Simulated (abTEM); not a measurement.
# Atom columns of ScS along [110]: a STEM simulation

ScS, cubic, space group Fm3̄m (No. 225), with a = 5.215 Å. Multislice simulation (abTEM) with 200 keV electrons focused to a probe of 21 mrad half-angle, through 30 Å of crystal along [110], averaged over 2 snapshots of vibrating atoms. The potential is that of free atoms plus the change by bonding from a PBE density from GPAW (a 450 eV cutoff and 6 × 6 × 6 k-points). The annular bright-field detector collects from 10 to 21 mrad. Columns that are equal by symmetry are averaged.

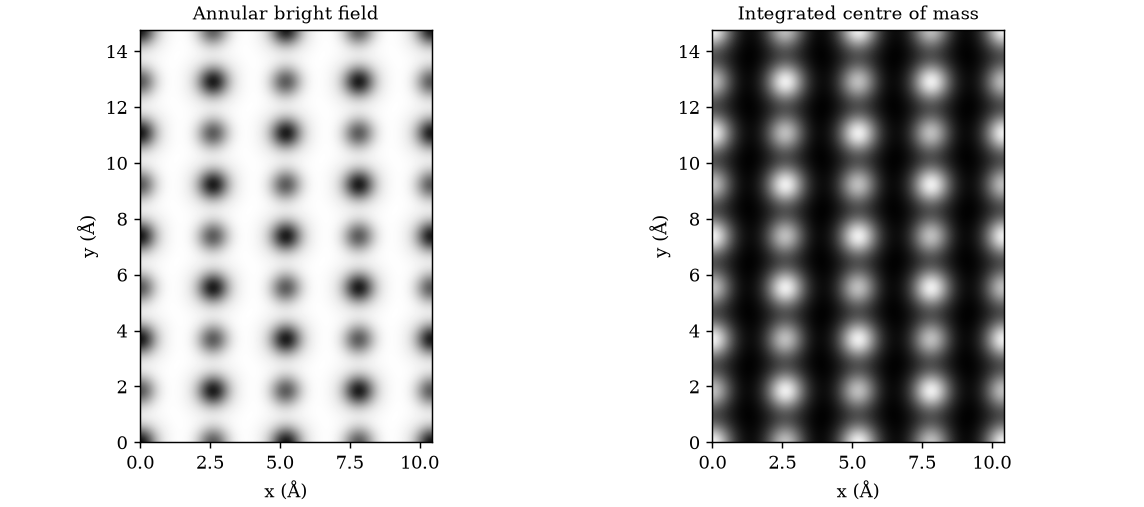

The right picture shows the integrated centre-of-mass signal, which is built from the deflection of the beam.

**The picture is made of S and Sc columns. Which are the darkest spots in the annular bright field?** The Sc columns, 30 % under the open gap; the others are 22 % under it at most.

**How far apart are neighbouring Sc columns in a horizontal row?** 5.21 Å.

Measured cost: 80 s on 1 thread of Arm Neoverse N1, shared host (abTEM, STEM image, ScS).
